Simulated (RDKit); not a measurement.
# Single-point calculation, with input and output: SiHClOF2

The run: single-point calculation of SiHClOF2, SMILES O[Si](F)(F)Cl. Method and program: MMFF94 (RDKit 2026.09.1).

The geometry comes from this level: GFN2-xTB.

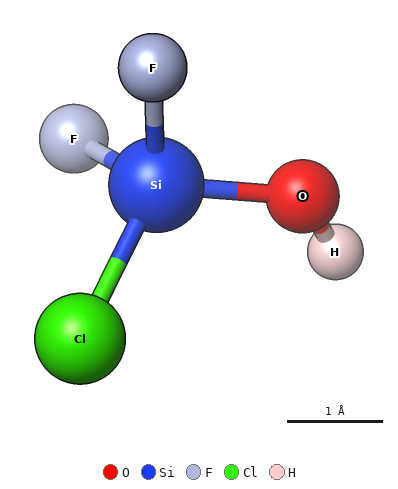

**Figure 1.** The structure (ball-and-stick view, seen at a tilt).

**The input (ff.py)**
```python
# MMFF94 energy with RDKit
import json
import numpy as np
from rdkit import Chem
from rdkit.Chem import AllChem
from rdkit.Chem import rdDetermineBonds

m = Chem.MolFromXYZFile("mol.xyz")
rdDetermineBonds.DetermineBonds(m, charge=0)
print("perceived SMILES:", Chem.MolToSmiles(Chem.RemoveHs(m)))
symbols = [a.GetSymbol() for a in m.GetAtoms()]
start = m.GetConformer().GetPositions().copy()

props = AllChem.MMFFGetMoleculeProperties(m, mmffVariant="MMFF94")
ff = AllChem.MMFFGetMoleculeForceField(m, props)
e = ff.CalcEnergy()
g = np.array(ff.CalcGrad()).reshape(-1, 3)
print(f"MMFF94 energy {e:.5f} kcal/mol, gradient norm {np.linalg.norm(g):.4f} kcal/mol/angstrom")
print("atom  type  charge   gradient")
for i, a in enumerate(symbols):
    print(f"{a:<2}{i + 1:<3} {props.GetMMFFAtomType(i):4d} {props.GetMMFFPartialCharge(i):8.4f}  " + " ".join(f"{c:9.4f}" for c in g[i]))
names = ["Bond", "Angle", "StretchBend", "Oop", "Torsion", "VdW", "Ele"]
terms = []
for name in names:
    for other in names:
        getattr(props, f"SetMMFF{other}Term")(other == name)
    terms.append(AllChem.MMFFGetMoleculeForceField(m, props).CalcEnergy())
    print(f"{name:<12} {terms[-1]:11.5f} kcal/mol")
json.dump(dict(symbols=symbols, start=start.tolist(), energy=e, gradient=g.tolist(), charges_other=[props.GetMMFFPartialCharge(i) for i in range(len(symbols))], atom_types=[str(props.GetMMFFAtomType(i)) for i in range(len(symbols))], energy_term_names=names, energy_terms=terms), open("results.json", "w"))
```

**File mol.xyz**
```
6

O     -0.792380     0.104140     0.999190
Si     0.305440    -0.081210    -0.147920
F      1.558460    -0.688940     0.604440
F     -0.138390    -1.240330    -1.149290
Cl     0.767090     1.547870    -1.164700
H     -1.700220     0.358480     0.858280
```

Hardware: 1 thread of AMD EPYC (Zen 5), 64 GiB of memory available, shared host.

Command:
```bash
python ff.py
```

**The program's output**
```
perceived SMILES: O[Si](F)(F)Cl
MMFF94 energy -30.07558 kcal/mol, gradient norm 72.9817 kcal/mol/angstrom
atom  type  charge   gradient
O 1      6  -0.6974    12.3155  -10.5830  -32.1786
Si2     19   1.4895   -12.3320   43.4617   10.0232
F 3     11  -0.4110   -22.1110   -1.2516   -6.4656
F 4     11  -0.4110    11.7882   -0.4330    5.5137
Cl5     12  -0.3701    -1.0180  -27.3234    7.9917
H 6     21   0.4000    11.3574   -3.8707   15.1156
Bond             3.19056 kcal/mol
Angle            3.78132 kcal/mol
StretchBend     -1.20029 kcal/mol
Oop              0.00000 kcal/mol
Torsion          0.00728 kcal/mol
VdW             -0.01987 kcal/mol
Ele            -35.83459 kcal/mol
```

**Key numbers**

```json
{"quantity": "outcome", "value": "converged"}
{"quantity": "total energy", "value": "−0.047928 hartree"}
{"quantity": "largest force", "value": "2.007 eV/Å"}
{"quantity": "peak memory", "value": "0.075 GiB"}
```

Time and hardware: the RDKit run behind this (6 atoms in its input) needed 0.1 s (wall time) on one thread of AMD EPYC 9R45 (Zen 5). The machine was shared with other jobs.
